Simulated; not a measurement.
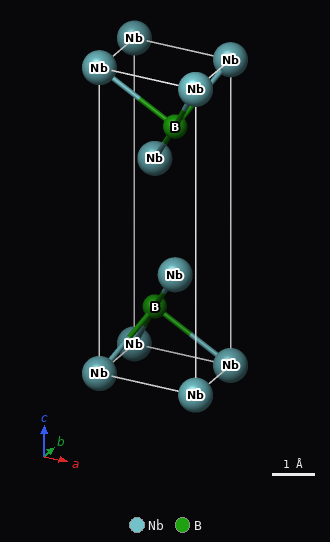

**Figure 1.** The structure as given in the input (ball-and-stick view of the cell of the calculation, seen slightly off an axis). Near neighbours in the crystal (not all of them lie inside the picture): Nb has 6 B at 2.31 Å; Nb has 3 B at 2.24 Å; B has 6 Nb at 2.24 to 2.31 Å.

# Single-point calculation of Nb$_{3}$B$_{2}$

System: Nb$_{3}$B$_{2}$ (P-3m1, 5 atoms in the cell).
Method: DFT, PBE, plane waves, PAW, no spin polarisation.

The structure was built on a prototype by a generator; it need not be a known phase.

Input
```yaml
crystal:
  lattice:
    - [3.2662767247, 0.0, 0.0]
    - [-1.6331383624, 2.8286786194, 0.0]
    - [0.0, 0.0, 7.5500804674]
  atoms:
    - { symbol: Nb, position: [0.0, 0.0, 0.0] }
    - { symbol: Nb, position: [0.3333333333, 0.6666666667, 0.6623773383] }
    - { symbol: Nb, position: [0.6666666667, 0.3333333333, 0.3376226617] }
    - { symbol: B, position: [0.3333333333, 0.6666666667, 0.1777198005] }
    - { symbol: B, position: [0.6666666667, 0.3333333333, 0.8222801995] }
basis:
  ecutwfc: 420
kpoints:
  mp_grid: { grid: [12, 12, 6] }
hamiltonian:
  xc: pbe
scf:
  occupations: { method: gaussian, width: 0.1 }
  mixing: { preconditioner: resta }
  initial_density: { chi_scale: 0.1 }
output:
  forces: true
  eigenvalues: true
  stress: true
```

Machine: 1 thread of Arm Neoverse V1, 24 GiB of memory available, shared host.

Command:
```bash
dft run input.yaml --threads 1 --pin off --max-ram 2560MiB --backend cpu --events-out ev --progress --plain --runs-dir out
```

The program's output
```
Engine: dft, aarch64-unknown-linux-gnu
Pseudopotentials: kind: paw
Pseudopotential: Nb, paw, valence charge 13, recommended cutoff 420 eV (normal), Nb.paw
Pseudopotential: B, paw, valence charge 3, recommended cutoff 420 eV (normal), B.paw
Functional definition: PBE
  parameter kappa = 0.804
  parameter beta = 0.06672455060314922
  exchange = pbe_x(kappa = kappa, mu = beta*pi^2/3)
  correlation = pbe_c(beta = beta)
Crystal: 5 atoms, lattice volume = 69.757 Å³
Basis set: ecut = 420 eV, 1393 PW (Γ), exchange–correlation on 48×48×108 points (8 copies of the dense FFT grid, shifted against one another)
Bands: 28, of which v1, the nominal top of the filled ones, is band 23 counted from 1 (22 counted from 0)
Symmetry: 12 space group operations
Space group: P-3m1 (ITA 164), of the structure as read, at distance tolerance 4.1e-5 Å
k-points: 100 of 864
Non-local potential: Nb, projectors of the file, l = 0: 3, l = 1: 2, l = 2: 2, l = 3: 1
Non-local potential: B, projectors of the file, l = 0: 2, l = 1: 2, l = 2: 1
PAW form: soft (Blöchl's): semilocal exchange-correlation on the pseudo side does not see the compensation charge
PAW one-centre angular grid: Nb, 590 points (default); XC on 64 Gauss nodes
PAW one-centre angular grid: B, 110 points (default); XC on 64 Gauss nodes
Initial density: superposition of atomic densities (chi_scale 0.1, normalization cell, long waves kept (reshape's long-wave potential 0.11 eV rms))
Initial wavefunctions: pseudopotential atomic-orbital guess
Functional: x = pbe(κ = 0.804, μ = 0.2195149727645171), c = pbe(β = 0.06672455060314922)
SCF iter   1: F=—  HF=-13977.269810 eV  |F-HF|=—  |Δ(HF+E_count)|=         —  Δρ=1.42e-1  dr2=2.69e1  ethr=3.10e-3  ⟨swp⟩=4.6  Hψ=11400  notcnv=0
preconditioner: resta → none: no Penn estimate of ε∞ (the spectrum reads as a metal's), so the residual is mixed unfiltered; type scf.mixing.eps_inf to filter at a value of your own  [metal: Δε(μ)=0.003 eV  Ē_g=6.273 eV  σ=0.100 eV  W_gap=0.02  ℏωp=20.4 eV]
SCF iter   2: F=—  HF=-13983.842859 eV  |F-HF|=—  |Δ(HF+E_count)|=    6.57e0  Δρ=1.89e-1  dr2=1.88e2  ethr=3.10e-3  ⟨swp⟩=4.0  Hψ=8188  notcnv=0  defer=85  recentre
SCF iter   3: F=—  HF=-13975.070649 eV  |F-HF|=—  |Δ(HF+E_count)|=    8.77e0  Δρ=1.03e-1  dr2=4.36e1  ethr=3.10e-3  ⟨swp⟩=4.1  Hψ=7956  notcnv=0  defer=83
SCF iter   4: F=—  HF=-13970.838268 eV  |F-HF|=—  |Δ(HF+E_count)|=    4.23e0  Δρ=3.14e-2  dr2=1.51e0  ethr=3.10e-3  ⟨swp⟩=3.5  Hψ=6034  notcnv=0  defer=72
SCF iter   5: F=—  HF=-13971.355719 eV  |F-HF|=—  |Δ(HF+E_count)|=   5.17e-1  Δρ=4.30e-2  dr2=6.97e0  ethr=3.10e-3  ⟨swp⟩=2.9  Hψ=5767  notcnv=0  defer=75  recentre
SCF iter   6: F=—  HF=-13970.674964 eV  |F-HF|=—  |Δ(HF+E_count)|=   6.81e-1  Δρ=7.05e-3  dr2=7.26e-2  ethr=3.10e-3  ⟨swp⟩=3.1  Hψ=6281  notcnv=0  defer=73
SCF iter   7: F=—  HF=-13970.681000 eV  |F-HF|=—  |Δ(HF+E_count)|=   6.04e-3  Δρ=6.43e-3  dr2=1.72e-1  ethr=1.61e-4  ⟨swp⟩=2.3  Hψ=4255  notcnv=0  defer=71
SCF iter   8: F=—  HF=-13970.667650 eV  |F-HF|=—  |Δ(HF+E_count)|=   1.33e-2  Δρ=3.12e-3  dr2=3.69e-2  ethr=1.61e-4  ⟨swp⟩=1.6  Hψ=2902  notcnv=0  defer=71
SCF iter   9: F=—  HF=-13970.664151 eV  |F-HF|=—  |Δ(HF+E_count)|=   3.50e-3  Δρ=7.11e-4  dr2=1.73e-3  ethr=8.20e-5  ⟨swp⟩=1.5  Hψ=2841  notcnv=0  defer=71
SCF iter  10: F=—  HF=-13970.663999 eV  |F-HF|=—  |Δ(HF+E_count)|=   1.53e-4  Δρ=7.43e-5  dr2=8.89e-6  ethr=3.84e-6  ⟨swp⟩=2.0  Hψ=3242  notcnv=0  defer=71
SCF iter  11: F=—  HF=-13970.664001 eV  |F-HF|=—  |Δ(HF+E_count)|=   2.11e-6  Δρ=3.03e-5  dr2=3.16e-6  ethr=1.98e-8  ⟨swp⟩=2.0  Hψ=3884  notcnv=0  defer=71
SCF iter  12: F=—  HF=-13970.664001 eV  |F-HF|=—  |Δ(HF+E_count)|=   2.15e-7  Δρ=1.77e-5  dr2=1.17e-6  ethr=7.01e-9  ⟨swp⟩=2.0  Hψ=3515  notcnv=0  defer=71
SCF iter  13: F=-13970.664001 eV  HF=-13970.664001 eV  |F-HF|=5.17e-8  |Δ(HF+E_count)|=   8.38e-8  Δρ=5.25e-6  dr2=5.89e-8  ethr=2.22e-10  ⟨swp⟩=7.3  Hψ=11461  notcnv=0
the search or the solves at the SCF's close seem to have found levels that the self-consistency loop had missed (the run counts 2). By its estimate they hold under 1e-12 electrons; where the run keeps them, the occupations were computed again with them
SCF 1 converged in 13 iterations: F = -13970.664001 eV  dr2 = 5.89e-8
  greatest PAW one-centre occupation: 0.998 electrons in one spin orbital (limit 2), on the Nb atom at site 0 (counted from 0), in its partial waves of l = 0
```

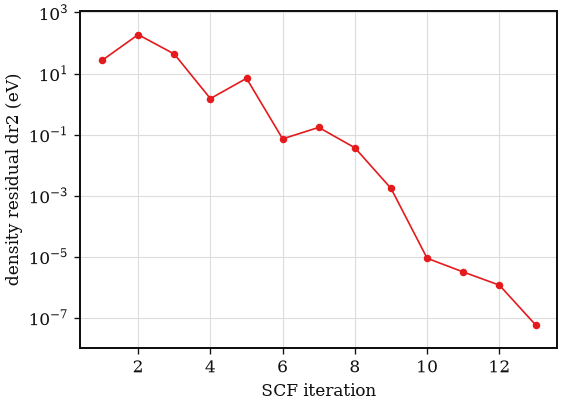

**Figure 2.** Convergence of the self-consistent field: density residual dr2 against the SCF iteration. The residual falls unevenly and jumps up by a factor of two or more 3 times on the way down.

```
SCF converged after 13 iterations
Free energy (F): -13970.664001 eV
Harris-Foulkes:  -13970.664001 eV  (|F-HF|=5.17e-8)
Internal energy: -13970.648526 eV  (E = F + TS)
E sigma→0 (E₀):  -13970.656263 eV
Entropy (-TS):   -0.015475 eV (-3.095 meV/atom)
Fermi energy:    15.612246 eV
--- Per-component energies (eV) ---
  E_band       = -240.826894
  E_kinetic    = 1277.180753
  E_local      = -2321.482807  (includes V_loc(G=0)·N_el)
  E_nonlocal   = 380.003587
  E_hartree    = 732.642884
  E_xc         = -591.341120
  E_vxc        = -715.675354  (∫ρ·V_xc dr)
  E_paw        = -9376.051964  (= ΣΔE_a)
  E_vpaw       = -326.135561  (= ΣTr[D̂ρ^β])
  E_aug_tail   = 0.000012  (compensation charges beyond the density's cutoff)
  E_ewald      = -4071.599871
  E_smearing   = -0.015475  (= −TS)
  E_closure    = 0.000000  (closes the sum)
  Σ components = -13970.664001   (vs F -13970.664001, Δ=0.00e0)
--- Forces (eV/Å), atoms counted from 1 ---
  atom   1  Nb     0.00000000    -0.00000000     0.00000000
  atom   2  Nb     0.00000000    -0.00000000     0.00570536
  atom   3  Nb    -0.00000000     0.00000000    -0.00570536
  atom   4  B      0.00000000    -0.00000000     0.00067485
  atom   5  B     -0.00000000     0.00000000    -0.00067485
  max |Σ_I F_I| component: 4.63e-17 eV/Å
--- Stress (GPa, compression-positive) ---
        0.015876       0.000000      -0.000000
        0.000000       0.015876      -0.000000
       -0.000000      -0.000000      -0.001655
  P = ⅓ Tr σ = 0.0100 GPa (0.100 kbar)
--- Band table (eV; the first three rows and the last of 100) ---
  k-point 0: bands = ["-39.0181", "-38.9480", "-38.8616", "-15.2883", "-15.2431", "-14.8923", "-14.8923", "-14.8364", "-14.8364", "-14.7348", "-14.7348", "-14.6944", "6.6044", "8.8047", "10.3208", "13.2259", "13.2259", "13.2283", "14.2629", "14.2629", "14.8591", "15.3528", "15.3528", "16.0972", "17.2945", "17.2945", "17.9274", "17.9274"]
  k-point 1: bands = ["-39.0163", "-38.9512", "-38.8602", "-15.3645", "-15.1433", "-14.8943", "-14.8943", "-14.8332", "-14.8332", "-14.7360", "-14.7360", "-14.7182", "6.6624", "8.6381", "10.4177", "13.1767", "13.1767", "13.2832", "14.3775", "14.3775", "14.9023", "15.4175", "15.4175", "15.9756", "17.0926", "17.0926", "17.3821", "17.3821"]
  k-point 2: bands = ["-39.0123", "-38.9579", "-38.8576", "-15.4258", "-15.0145", "-14.8977", "-14.8977", "-14.8271", "-14.8271", "-14.7861", "-14.7387", "-14.7387", "6.8009", "8.3230", "10.5684", "13.0960", "13.0960", "13.4024", "14.6102", "14.6102", "15.0378", "15.5969", "15.5969", "15.6801", "16.6131", "16.6131", "17.0218", "17.0218"]
  k-point 99: bands = ["-38.9286", "-38.9286", "-38.8180", "-15.2928", "-15.2928", "-15.2854", "-15.0727", "-15.0419", "-15.0419", "-14.9120", "-14.9120", "-14.8822", "9.3186", "9.3186", "11.8449", "12.4035", "12.4035", "12.7829", "13.6235", "13.6235", "14.2080", "15.0373", "15.0373", "16.5066", "18.3222", "18.3222", "18.6844", "19.2725"]
```

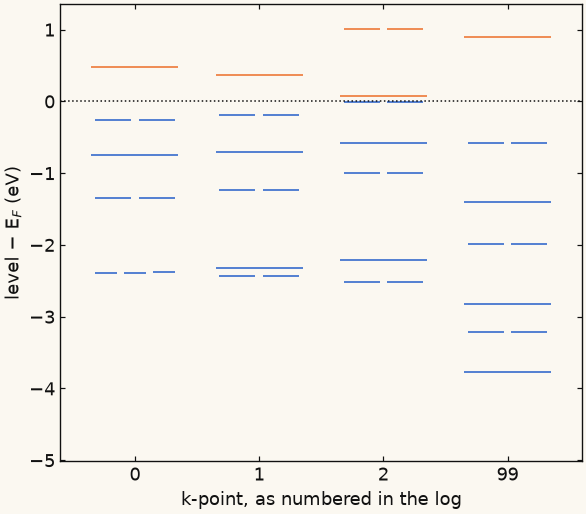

**Figure 3.** Kohn–Sham levels near the Fermi level (dotted) at the few k-points that the log prints; levels within 0.02 eV of each other stand side by side. The system is metallic on the full mesh.

Results in brief

```csv
quantity,value
outcome,converged
space group (tolerance 0.01 Å),P-3m1 (164)
electrons treated,45
free energy,−13970.6640 eV
Fermi energy,15.612 eV
gap on the k-point mesh,none (metallic)
pressure,0.01 GPa
largest force (length of the vector),0.006 eV/Å
wall time,20 s
peak memory,0.4 GiB
```

Settings chosen away from the usual ones: scf.mixing.preconditioner set to resta; scf.initial_density.chi_scale set to 0.1.
